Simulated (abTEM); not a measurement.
# Simulated microscope pictures of SrPb₃ along [110]

SrPb₃ (space group Pm3̄m, No. 221), with a = 5.071 Å. Multislice simulation (abTEM) with 200 keV electrons focused to a probe of 21 mrad half-angle, through 43 Å of crystal along [110], averaged over 2 snapshots of vibrating atoms. The potential is that of free atoms plus the change by bonding from a PBE density from GPAW (a 450 eV cutoff and 5 × 5 × 5 k-points). The annular bright-field detector collects from 10 to 21 mrad. Columns that are equal by symmetry are averaged.

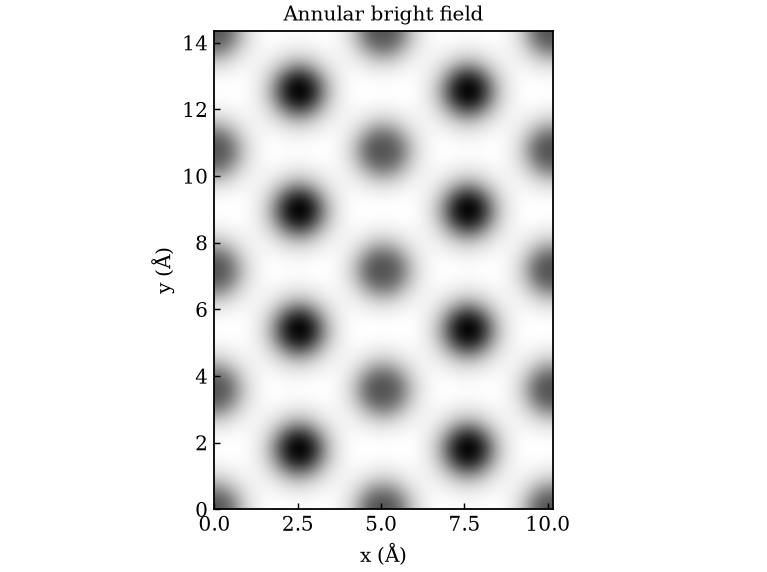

In the annular bright field atoms are dark: the Pb column lies about 66 % under the open gap and Pb/Sr about 44 %.

The structure is taken as given: this run doesn't tell whether it is the form that the compound takes at room conditions.

Measured cost: 1.8 min on 1 thread of Arm Neoverse N1, shared host (abTEM, STEM image, SrPb3).
